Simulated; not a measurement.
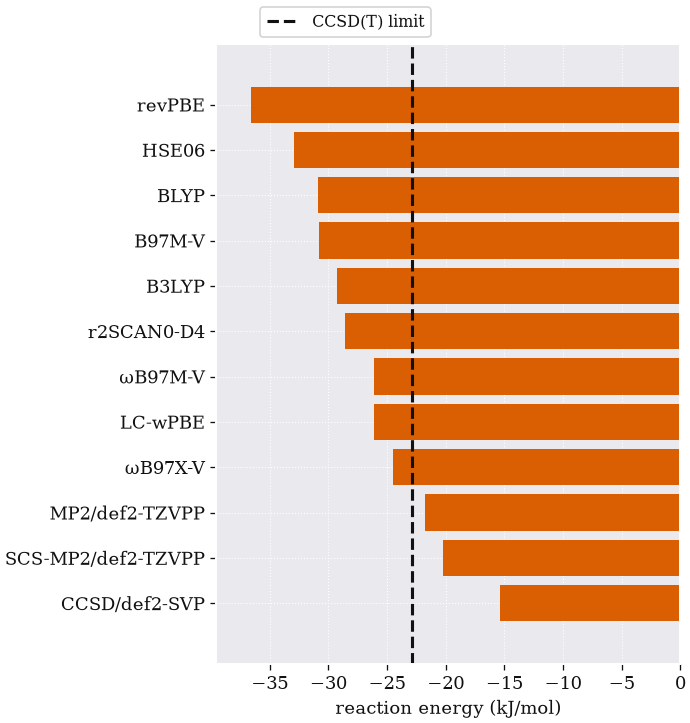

Electronic reaction energy of CH₅ClFGeN (C[NH][GeH]([F])[Cl]) + H₂S (S) → GeH₂SClF ([F][GeH]([SH])[Cl]) + CH₅N (CN) (SMILES in brackets) at several levels (functionals in def2-TZVPP unless a basis is named), isolated molecules at PBE0-D4 triple-zeta geometries, minima by their frequencies, no zero-point or thermal terms. The line is frozen-core CCSD(T) at the basis limit (MP2 extrapolated from triple and quadruple zeta, plus CCSD(T) less MP2 in a smaller set). No dispersion term is added to revPBE, HSE06, BLYP, B3LYP and LC-wPBE. The distance of MP2/def2-TZVPP, SCS-MP2/def2-TZVPP and CCSD/def2-SVP to the limit includes basis error.

**What range do the values span, the line included?**

From −36.6 kJ/mol (revPBE) to −15.4 kJ/mol (CCSD/def2-SVP).

**What do zero-point energy and temperature add?**

Zero-point change 10.3 kJ/mol; at 298.15 K and 1 bar the CCSD(T) limit plus thermal terms gives an enthalpy of reaction of −14.4 and a free energy of −16.9 kJ/mol (harmonic PBE0-D4 modes, ideal gas).

Caveats: no scalar relativity up to krypton; outer-core shells are correlated without core-valence functions, which makes the correlated values less sure; one conformer of each flexible molecule.
